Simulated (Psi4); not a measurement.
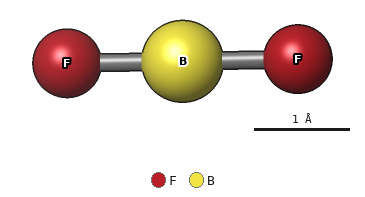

Figure 1. The structure as given in the input (ball-and-stick view, seen at a tilt).

**Run report: BF₂ (charge +1), excited-state calculation**

System: BF₂, charge +1, SMILES F[B+]F.
Method: TDA (BHLYP)/6-311+G**, RKS (Psi4 1.11).

The geometry comes from this level: GFN2-xTB.

Input file (job.dat)
```python
memory 1.6 GB

molecule {
  1 1
  F      0.327370     1.133870     0.305680
  B      0.000740    -0.000320     0.000370
  F     -0.328120    -1.133550    -0.306050
  symmetry c1
}

set basis 6-311+G**
set puream true
set scf_type pk
set dft_radial_points 50
set dft_spherical_points 194
set save_jk true

from psi4.driver.procrouting.response.scf_response import tdscf_excitations
result, w = energy('bhhlyp', return_wfn=True)
states = tdscf_excitations(w, states=4, tda=True)
print_variables()
```

Launch command:
```bash
psi4 -n 1 job.dat job.out
```

Log
```
Psi4 1.11 release

   => Loading Basis Set <=

    Name: 6-311+G**
    Role: ORBITAL
    Keyword: BASIS

         ---------------------------------------------------------
                                   SCF
                              RKS Reference
                        1 Threads,   1525 MiB Core
         ---------------------------------------------------------

  ==> Geometry <==

    Molecular point group: c1
    Full point group: Cs

    Geometry (in Angstrom), charge = 1, multiplicity = 1:

       Center              X                  Y                   Z               Mass
    ------------   -----------------  -----------------  -----------------  -----------------
         F            0.433953474162     1.139279183865     0.000000000000    18.998403162730
         B            0.000964997248    -0.000373959841     0.000000000000    11.009305360000
         F           -0.434512676390    -1.139062479438    -0.000000000000    18.998403162730

  Running in c1 symmetry.

  Rotational constants: A = 1108486.96947  B =      0.29851  C =      0.29851 [cm^-1]
  Rotational constants: A = 33231603323.76396  B =   8948.96515  C =   8948.96274 [MHz]
  Nuclear repulsion =   56.645161755190436

  Charge       = 1
  Multiplicity = 1
  Electrons    = 22
  Nalpha       = 11
  Nbeta        = 11

  ==> Algorithm <==

  SCF Algorithm Type is PK.
  DIIS enabled.
  MOM disabled.
  Fractional occupation disabled.
  Guess Type is SAD.
  Energy threshold   = 1.00e-06
  Density threshold  = 1.00e-06
  Integral threshold = 1.00e-12

  ==> Primary Basis <==

  Basis Set: 6-311+G**
    Blend: 6-311+G**
    Number of shells: 30
    Number of basis functions: 66
    Number of Cartesian functions: 69
    Spherical Harmonics?: true
    Max angular momentum: 2

  ==> DFT Potential <==

   => LibXC <=

    Version 7.1.2

   => Composite Functional: BHANDHLYP <=

    BHandHLYP Hyb-GGA Exchange-Correlation Functional

    Defined through Gaussian implementation.

    Deriv               =              1
    GGA                 =           TRUE
    Meta                =          FALSE

    Exchange Hybrid     =           TRUE
    MP2 Hybrid          =          FALSE

   => Exchange Functionals <=

    0.5000         Becke 88

   => Exact (HF) Exchange <=

    0.5000               HF

   => Correlation Functionals <=

    1.0000   Lee, Yang & Parr

   => LibXC Density Thresholds  <==

    XC_HYB_GGA_XC_BHANDHLYP:  1.00E-15

   => Molecular Quadrature <=

    Radial Scheme          =       TREUTLER
    Pruning Scheme         =           NONE
    Nuclear Scheme         =       TREUTLER

    Blocking Scheme        =         OCTREE
    BS radius alpha        =              1
    Pruning alpha          =              1
    Radial Points          =             50
    Spherical Points       =            194
    Total Points           =          28929
    Total Blocks           =            279
    Max Points             =            255
    Max Functions          =             66
    Weights Tolerance      =       1.00E-15

  ==> Integral Setup <==

  Using in-core PK algorithm.
   Calculation information:
      Number of atoms:                   3
      Number of AO shells:              30
      Number of primitives:             57
      Number of atomic orbitals:        69
      Number of basis functions:        66

      Integral cutoff                 1.00e-12
      Number of threads:                 1

  Performing in-core PK
  Using 4890732 doubles for integral storage.
  We computed 102287 shell quartets total.
  Whereas there are 108345 unique shell quartets.

  ==> DiskJK: Disk-Based J/K Matrices <==

    J tasked:                  Yes
    K tasked:                  Yes
    wK tasked:                  No
    Memory [MiB]:             1095
    Schwarz Cutoff:          1E-12

  Cached 100.0% of DFT collocation blocks in 0.048 [GiB].

  Minimum eigenvalue in the overlap matrix is 8.9204204638E-05.
  Reciprocal condition number of the overlap matrix is 1.6468925099E-05.
    Using symmetric orthogonalization.

  ==> Pre-Iterations <==

  SCF Guess: Superposition of Atomic Densities via on-the-fly atomic UHF (no occupation information).

   -------------------------
    Irrep   Nso     Nmo
   -------------------------
     A         66      66
   -------------------------
    Total      66      66
   -------------------------

  ==> Iterations <==

                        Total Energy        Delta E     RMS |[F,P]|

   @RKS iter SAD:  -224.08384087497183   -2.24084e+02   0.00000e+00
   @RKS iter   1:  -224.17252064307132   -8.86798e-02   6.64959e-03 ADIIS/DIIS
   @RKS iter   2:  -224.14863752251443    2.38831e-02   8.27334e-03 ADIIS/DIIS
   @RKS iter   3:  -224.23307665803725   -8.44391e-02   1.36565e-04 ADIIS/DIIS
   @RKS iter   4:  -224.23310794950282   -3.12915e-05   4.43763e-05 DIIS
   @RKS iter   5:  -224.23311084183376   -2.89233e-06   5.34563e-06 DIIS
   @RKS iter   6:  -224.23311095195811   -1.10124e-07   1.05798e-06 DIIS
   @RKS iter   7:  -224.23311095641586   -4.45775e-09   8.71564e-08 DIIS
  Energy and wave function converged.

  ==> Post-Iterations <==

   Electrons on quadrature grid:
      Ntotal   =   22.0000486925 ; deviation = 4.869e-05

    Orbital Energies [Eh]
    ---------------------

    Doubly Occupied:

       1A    -25.725096     2A    -25.725080     3A     -7.632909
       4A     -1.806442     5A     -1.798244     6A     -1.043116
       7A     -1.037775     8A     -0.973001     9A     -0.973001
      10A     -0.916114    11A     -0.916113

    Virtual:

      12A     -0.279453    13A     -0.254994    14A     -0.254987
      15A     -0.109336    16A     -0.101346    17A     -0.101345
      18A     -0.083770    19A      0.043510    20A      0.044469
      21A      0.044469    22A      0.063599    23A      0.105690
      24A      0.105690    25A      0.138775    26A      0.188154
      27A      0.188154    28A      0.225258    29A      0.334673
      30A      0.463348    31A      0.501193    32A      0.501194
      33A      0.561096    34A      0.784200    35A      0.784213
      36A      0.915434    37A      1.066330    38A      1.066330
      39A      1.111186    40A      1.147282    41A      1.147282
      42A      1.501645    43A      1.520641    44A      1.520641
      45A      1.726611    46A      1.894590    47A      2.094023
      48A      3.521653    49A      3.521796    50A      3.582713
      51A      3.582858    52A      3.628877    53A      3.628880
      54A      4.107829    55A      4.107831    56A      4.210545
      57A      4.354987    58A      6.082936    59A      6.082937
      60A      6.147875    61A      6.147875    62A      6.295404
      63A      6.545309    64A     15.137494    65A     67.096399
      66A     67.157124

    Final Occupation by Irrep:
              A
    DOCC [    11 ]
    NA   [    11 ]
    NB   [    11 ]

  @RKS Final Energy:  -224.23311095641586

   => Energetics <=

    Nuclear Repulsion Energy =             56.6451617551904363
    One-Electron Energy =                -415.4700579725367788
    Two-Electron Energy =                 147.3652058644522640
    DFT Exchange-Correlation Energy =     -12.7734206035217781
    Empirical Dispersion Energy =           0.0000000000000000
    VV10 Nonlocal Energy =                  0.0000000000000000
    Total Energy =                       -224.2331109564158567

Computation Completed

Properties will be evaluated at   0.000000,   0.000000,   0.000000 [a0]

Properties computed using the SCF density matrix

 Multipole Moments:

 ------------------------------------------------------------------------------------
     Multipole            Electronic (a.u.)      Nuclear  (a.u.)        Total (a.u.)
 ------------------------------------------------------------------------------------

 L = 1.  Multiply by 2.5417464519 to convert [e a0] to [Debye]
 Dipole X            :          0.0031853           -0.0003927            0.0027925
 Dipole Y            :         -0.0012439            0.0001522           -0.0010917
 Dipole Z            :          0.0000000           -0.0000000            0.0000000
 Magnitude           :                                                    0.0029983

 ------------------------------------------------------------------------------------

	total time  =          1 seconds =       0.02 minutes

******************************************************************************************
**********                               WARNING                                **********
**********       The names of excited state variables changed between 1.5       **********
**********     and 1.6. For a quick solution, remove the symmetry specifier     **********
**********   from the variable name. For full details, see 'Notes on Psivars'   **********
**********                        in the documentation.                         **********
******************************************************************************************

         ---------------------------------------------------------
                         TDSCF excitation energies
         ---------------------------------------------------------

  ==> Options <==

     Residual threshold  : 1.0000e-04
     Initial guess       : denominators
     Reference           : RHF
     Solver type         : TDA (Davidson)

  ==> Requested Excitations <==

      4 singlet states with A symmetry

  ==> Seeking the lowest 4 singlet states with A symmetry

                         Generalized Davidson Solver

  ==> Options <==

    Max number of iterations        = 60
    Eigenvector tolerance           = 1.0000e-04
    Max number of expansion vectors = 800

  => Iterations <=
                           Max[D[value]]     Max[|R|]   # vectors
  DavidsonSolver iter   1:   4.80727e-01  7.23461e-02     16
  DavidsonSolver iter   2:   1.02306e-02  1.91278e-02     20
  DavidsonSolver iter   3:   1.93383e-03  2.25293e-02     24
  DavidsonSolver iter   4:   2.74127e-04  3.98197e-03     28
  DavidsonSolver iter   5:   7.32788e-06  5.29657e-04     31
  DavidsonSolver iter   6:   1.62462e-07  8.34386e-05     33      Converged

******************************************************************************************
**********                               WARNING                                **********
**********  Length-gauge rotatory strengths are **NOT** gauge-origin invariant  **********
******************************************************************************************

                                    Excitation Energy         Total Energy        Oscillator Strength             Rotatory Strength
     #   Sym: GS->ES (Trans)        au              eV              au          au (length)    au (velocity)    au (length)    au (velocity)
    ---- -------------------- --------------- --------------- --------------- --------------- --------------- --------------- ---------------
     1        A->A (1 A)       0.46866         12.75278       -223.76445       0.0000          0.0000         -0.0000         -0.0000
     2        A->A (1 A)       0.46972         12.78164       -223.76339       0.0000          0.0000         -0.0000          0.0000
     3        A->A (1 A)       0.46980         12.78400       -223.76331       0.0000          0.0000          0.0000          0.0000
     4        A->A (1 A)       0.47409         12.90071       -223.75902       0.0000          0.0000          0.0000         -0.0000

Contributing excitations
Only contributions with abs(coeff) > 1.00e-01 will be printed:

Excited State    1 (1 A):   0.46866 au   97.22 nm f = 0.0000
  Sums of squares: Xssq =  1.000000e+00
     10a  ->  12a    -0.279816 ( 7.830%)
     10a  ->  14a     0.681090 (46.388%)
     11a  ->  13a    -0.664414 (44.145%)

Excited State    2 (1 A):   0.46972 au   97.00 nm f = 0.0000
  Sums of squares: Xssq =  1.000000e+00
     11a  ->  12a     0.981384 (96.311%)
     11a  ->  18a     0.157416 ( 2.478%)

Excited State    3 (1 A):   0.46980 au   96.98 nm f = 0.0000
  Sums of squares: Xssq =  1.000000e+00
     10a  ->  12a     0.940680 (88.488%)
     10a  ->  14a     0.160075 ( 2.562%)
     10a  ->  18a     0.151632 ( 2.299%)
     11a  ->  13a    -0.239298 ( 5.726%)

Excited State    4 (1 A):   0.47409 au   96.11 nm f = 0.0000
  Sums of squares: Xssq =  1.000000e+00
     10a  ->  13a     0.700498 (49.070%)
     11a  ->  14a    -0.701277 (49.179%)

******************************************************************************************
**********                               WARNING                                **********
**********       The names of excited state variables changed between 1.5       **********
**********     and 1.6. For a quick solution, remove the symmetry specifier     **********
**********   from the variable name. For full details, see 'Notes on Psivars'   **********
**********                        in the documentation.                         **********
******************************************************************************************

  Variable Map:
  ----------------------------------------------------------------------------
  "CURRENT ENERGY"              =>    -224.233110956416
  "CURRENT REFERENCE ENERGY"    =>    -224.233110956416
  "DD SOLVATION ENERGY"         =>       0.000000000000
  "DFT FUNCTIONAL TOTAL ENERGY" =>    -224.233110956416
  "DFT TOTAL ENERGY"            =>    -224.233110956416
  "DFT VV10 ENERGY"             =>       0.000000000000
  "DFT XC ENERGY"               =>     -12.773420603522
  "GRID ELECTRONS ALPHA"        =>      11.000024346258
  "GRID ELECTRONS BETA"         =>      11.000024346258
  "GRID ELECTRONS TOTAL"        =>      22.000048692516
  "NUCLEAR REPULSION ENERGY"    =>      56.645161755190
  "ONE-ELECTRON ENERGY"         =>    -415.470057972537
  "PCM POLARIZATION ENERGY"     =>       0.000000000000
  "PE ENERGY"                   =>       0.000000000000
  "SCF ITERATION ENERGY"        =>    -224.233110956416
  "SCF ITERATIONS"              =>       7.000000000000
  "SCF TOTAL ENERGY"            =>    -224.233110956416
  "TWO-ELECTRON ENERGY"         =>     147.365205864452
  "XC GRID RADIAL POINTS"       =>      50.000000000000
  "XC GRID SPHERICAL POINTS"    =>     194.000000000000
  "XC GRID TOTAL POINTS"        =>   28929.000000000000

  Array Variable Map:
  ----------------------------------------------------------------------------
  "CURRENT DIPOLE"              =>       0.002792528815 ... 0.000000000000 1 by 3
  "SCF DIPOLE"                  =>       0.002792528815 ... 0.000000000000 1 by 3
  "SCF TOTAL ENERGIES"          =>    -224.083840874972 ... -224.233110956416 1 by 8

    Psi4 run time: 0:00:02.87
```

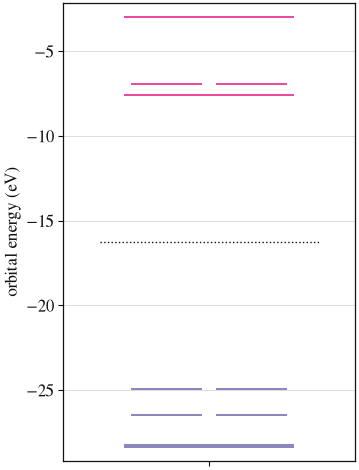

Figure 2. Orbital energies near the frontier; the dotted line parts filled from empty levels, and levels within 0.02 eV of each other stand side by side. Highest filled −24.93 eV, lowest empty −7.60 eV, 17.33 eV apart.

Key numbers

```csv
quantity,value
outcome,converged
total energy,−224.233111 hartree
basis functions,66
HOMO,−24.93 eV
LUMO,−7.60 eV
lowest excitation,12.75 eV
hardware,"1 thread of Intel Xeon (Granite Rapids), 16 GiB of memory available, shared host"
wall time,3.9 s
peak memory,0.28 GiB
```
